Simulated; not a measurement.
**Geometry relaxation of EuSi2 (part 1 of 2)**

The run: geometry relaxation of EuSi2 (slab, 3 atoms in the cell). Method and program: DFT PBE+U+D3(BJ), scalar-relativistic, plane waves, PAW, Ueff = 6 eV on Eu f, spin-polarised.

It belongs to a series of runs on one base structure; here: biaxial strain -0.020, atoms relaxed. Figures and captions count atoms from 1; the log counts them from 0 in places.

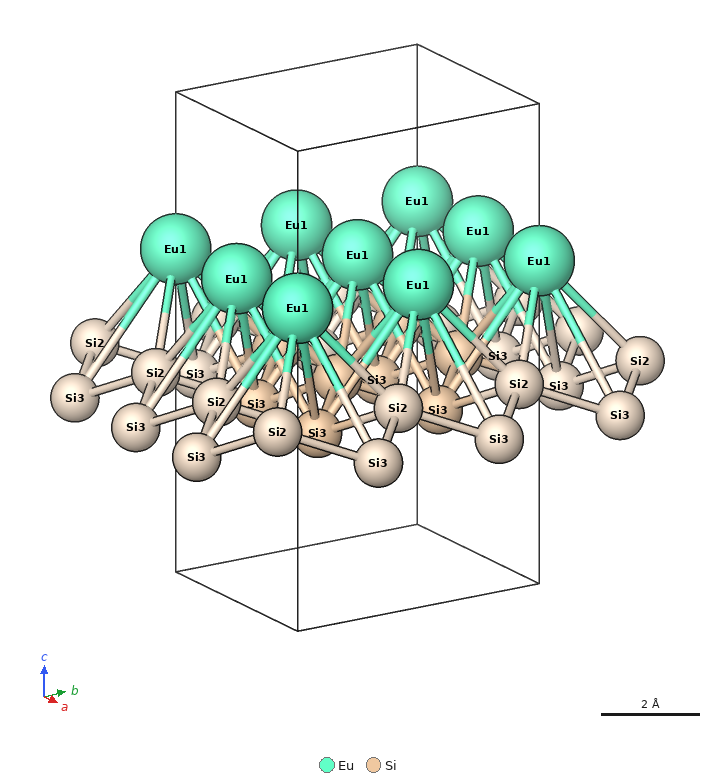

*The starting structure (ball-and-stick view of the 2 × 2 repeat of the cell, with the vacuum cut short, seen slightly off an axis; neighbours outside the cell are drawn fainter; atoms are numbered from 1 in the order of the input).*

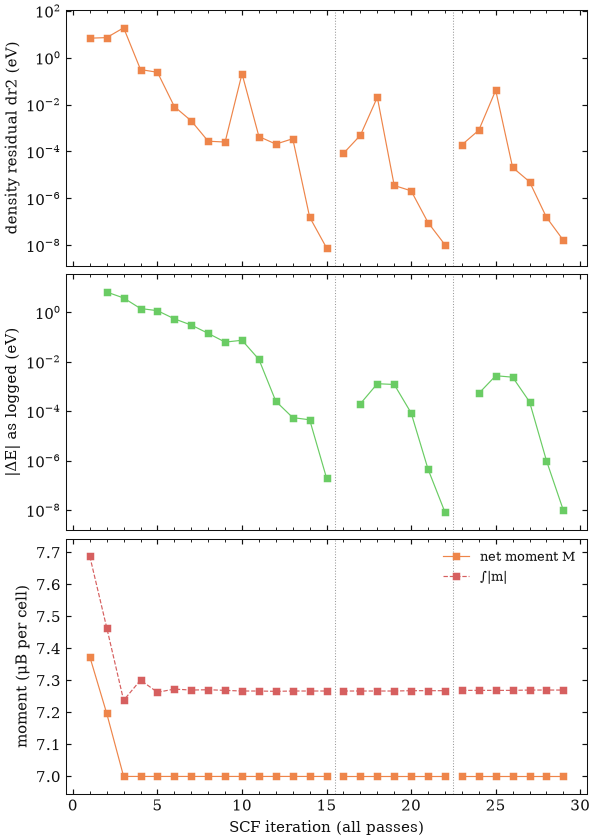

*Convergence of the self-consistent field: density residual dr2, size of the energy change and magnetic moment against the SCF iteration. The dotted lines part the SCF passes of the relaxation: geometry steps, rejected trials and re-solves on a re-selected basis.*

The passes take 15, 7 and 7 iterations. The net moment goes from 7.4 to 7.0 μB per cell.

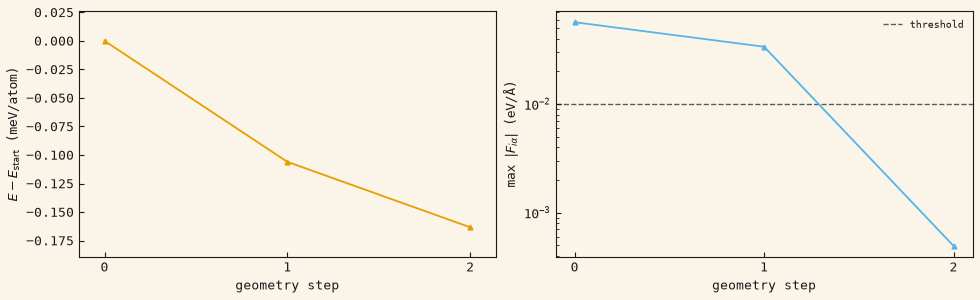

*Progress of the relaxation, step by step (the first geometry is step 0 here and step 1 in the log).*

Si3 moves most: 0.011 Å. Largest moves by element: Si 0.011 Å, Eu 0.005 Å. The cell stays as it was. Among the contacts that change: Eu1–Si3 3.684 → 3.697 Å, Si2–Si3 2.316 → 2.322 Å. Over 2 geometry steps the energy falls by 0.2 meV per atom. Largest force component: 0.057 eV/Å at the start, 0.00049 eV/Å at the end. (Atoms are counted from 1 in the order of the input.)

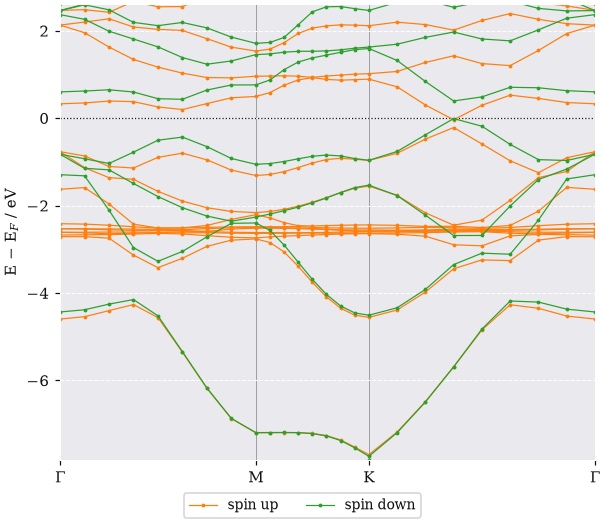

*Band structure along Γ–M–K–Γ, with energies from the Fermi level.*

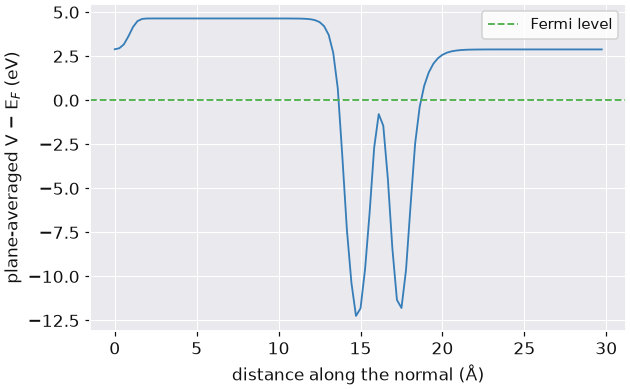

*Plane average of the electrostatic potential energy of an electron across the cell, from the Fermi level.*

The vacuum level lies 2.88 eV above the Fermi level on the upper side and 4.64 eV on the lower.

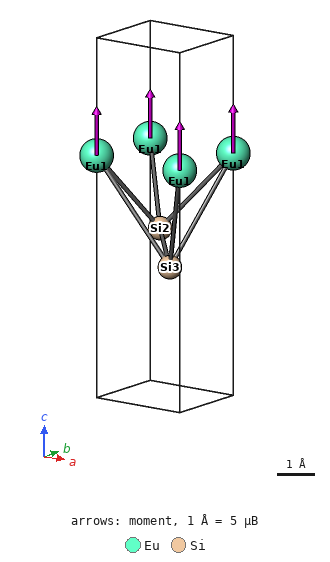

*Magnetic moments of the sites as pink arrows (ball-and-stick view of the cell of the calculation, with the vacuum cut short, seen slightly off an axis; atoms are numbered from 1 in the order of the input); small moments hardly show. The run is collinear, so the axis drawn is arbitrary.*

Site moments: Eu1 (6.91 μB). They are counted near the atoms and needn't add up to the moment of the cell.

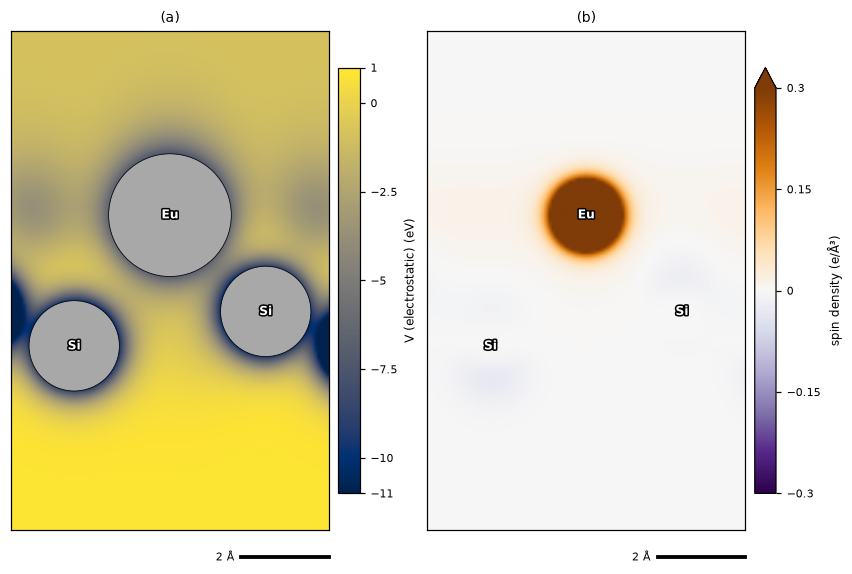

*(a) electrostatic potential energy of an electron; (b) magnetisation density (up minus down) on the (110) plane of the calculation cell, a cut from vacuum to vacuum. Grey discs, where drawn, cover atomic cores.*

Atoms in the plane: Eu and Si. The spin density sits on Eu: +6.9 μB in one cell of 3 atoms: a single local moment. The cell of the calculation (3 atoms) carries 7.0 μB net. In a PAW calculation such maps are meaningful between the atoms, not at the nuclei.

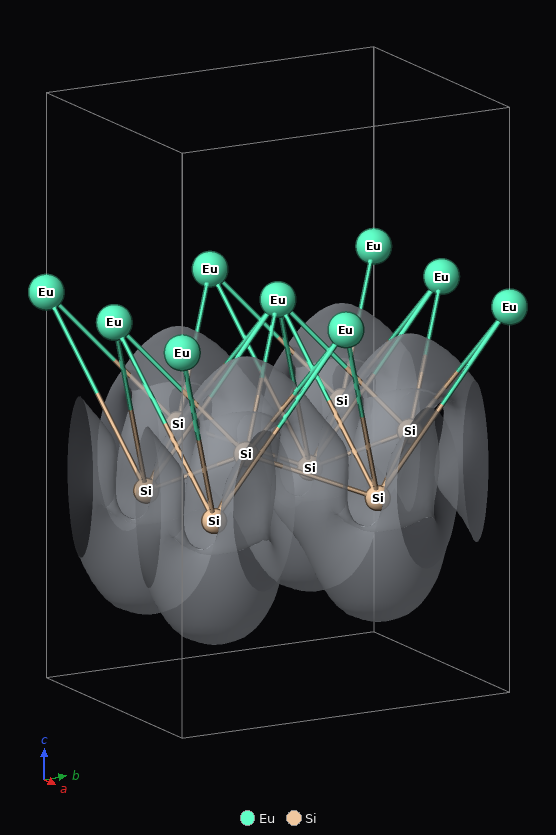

*Isosurface of the electron localisation function at 0.7 (grey), seen slightly off an axis. Core shells and regions of very low density are left out. Sticks mark near contacts.*

The ELF exceeds this value in sheets that run through the cell in two directions, counted in one cell of 3 atoms. Counts are for one cell; the picture repeats the cell along the surface. Eu–Si (3.10 Å): the ELF peaks at about 0.75 in the valence shell of Si, 1.0 Å from its nucleus, and drops to about 0.10 between the two atoms.

These pictures come from the run below.

### Input
```yaml
crystal:
  lattice:
    - [3.7847425855, 0.0, 0.0]
    - [-1.8923712928, 3.2776832259, 0.0]
    - [0.0, 0.0, 30.0]
  atoms:
    - { symbol: Eu, position: [0.0, 0.0, 0.5795955682], spin: 7.61 }
    - { symbol: Si, position: [0.3333333333, 0.6666666667, 0.5063357614] }
    - { symbol: Si, position: [0.6666666667, 0.3333333333, 0.4807353371] }
  periodic: [true, true, false]
basis:
  ecutwfc: 420
kpoints:
  mp_grid: { grid: [12, 12, 1] }
  band_path:
    path:
      - [0, 0, 0]
      - [0.5, 0, 0]
      - [0.3333333333333, 0.3333333333333, 0]
      - [0, 0, 0]
    npoints: 8
hamiltonian:
  xc: pbe
  dispersion: d3bj
  hubbard: { sites: [{ species: Eu, l: f, u_eff: 6.0 }] }
scf:
  occupations: { method: gaussian, width: 0.02 }
  lower_state_search: "off"
output:
  forces: true
  stress: true
  eigenvalues: true
  populations: true
  write_density: true
  write_potential: true
  elf: true
  volumetric_format: npy
magnetization:
  spin_polarized: true
relax:
  adjacent_minimum: "off"
  f_tol: 0.01
  max_steps: 40
```

Launched with:
```bash
dft run input.yaml --threads 4 --pin off --max-ram 10240MiB --backend cpu --events-out ev --progress --plain --runs-dir out
```

### What the program printed
```
Warning: output.stress: scf.convergence.dr2_threshold = 1e-7 eV (the SCF's general default) is looser than the 3e-10 eV advised for a printed stress (1e-10 eV for each atom of the cell: 3). What an SCF threshold leaves in a stress goes as its square root, and in the free energy as the threshold itself, and one threshold admits the most on a small cell: of the crystals measured, under no hybrid functional and no lock of the moments, on runs that ended without the residual-converged pass, on stresses that held no estimate of that error, the worst erred by over 100 MPa in a component at 1e-7 eV an atom and by under 5 at 1e-10. Every solve of this run answers to scf.convergence.dr2_threshold, and the tensor of one is reported: a single SCF on the reported geometry and on this run's grids (its basis.xc_grid and basis.ecutrho_ratio typed), with scf.convergence.dr2_threshold at 3e-10 eV or tighter, prints it and tightens no other solve. Else set scf.convergence.dr2_threshold to 3e-10 eV or tighter. The threshold is an SCF's pass mark: one that does not reach it within its budget of iterations ends unconverged, or closes short of it on a stop that the run arms, and scf.convergence.dr2_threshold's page says what that costs each kind of run
Eu: projections on atomic orbitals take those of the free atom [Kr 4d10] 4f7 5s2 5p6 5d0 6s2, of charge +0.00 (hamiltonian.pseudopotentials.projection_atoms); the dataset's partial waves leave at most 1.0e-3 of an orbital's norm unspanned inside its sphere
Si: projections on atomic orbitals take those of the free atom [Ne] 3s2 3p2, of charge +0.00 (hamiltonian.pseudopotentials.projection_atoms); the dataset's partial waves leave at most 6.1e-8 of an orbital's norm unspanned inside its sphere
Engine: dft, x86_64-unknown-linux-gnu
Pseudopotentials: kind: paw
Pseudopotential: Eu, paw, valence charge 17, recommended cutoff 420 eV (normal), Eu.paw
Pseudopotential: Si, paw, valence charge 4, recommended cutoff 420 eV (normal), Si.paw
Functional definition: PBE
  parameter kappa = 0.804
  parameter beta = 0.06672455060314922
  exchange = pbe_x(kappa = kappa, mu = beta*pi^2/3)
  correlation = pbe_c(beta = beta)
Crystal: 3 atoms, lattice volume = 372.156 Å³
Basis set: ecut = 420 eV, 7265 PW (Γ), exchange–correlation on 54×54×432 points (8 copies of the dense FFT grid, shifted against one another)
Bands: 21, of which v1, the nominal top of the filled ones, is band 13 counted from 1 (12 counted from 0)
Symmetry: 6 space group operations
Space group: P3m1 (ITA 156), of the structure as read, at distance tolerance 7.2e-5 Å
Magnetic group: BNS 156.49 (UNI 1279), of the structure as read, at distance tolerance 7.2e-5 Å
k-points: 19 of 144 (time reversal used)
Non-local potential: Eu, projectors of the file, l = 0: 3, l = 1: 2, l = 2: 2, l = 3: 3
Non-local potential: Si, projectors of the file, l = 0: 2, l = 1: 2, l = 2: 2
PAW form: soft (Blöchl's): semilocal exchange-correlation on the pseudo side does not see the compensation charge
PAW one-centre angular grid: Eu, 590 points (default); XC on 64 Gauss nodes
PAW one-centre angular grid: Si, 110 points (default); XC on 64 Gauss nodes
Initial density: superposition of atomic densities (neutral atoms: chi_scale 0, normalization atom)
Starting moments: Σ|m| = 7.61 μB on 1 of 3 sites
Initial wavefunctions: pseudopotential atomic-orbital guess
Functional: x = pbe(κ = 0.804, μ = 0.2195149727645171), c = pbe(β = 0.06672455060314922)
```

The PBE+U+D3(BJ) relaxation behind this (3 atoms in its input) took 45 s on 4 threads of Intel Xeon Platinum 8259CL (Skylake/Cascade Lake), with a peak memory of 0.96 GiB. The host was shared, so the time is rough. The program was a development build.
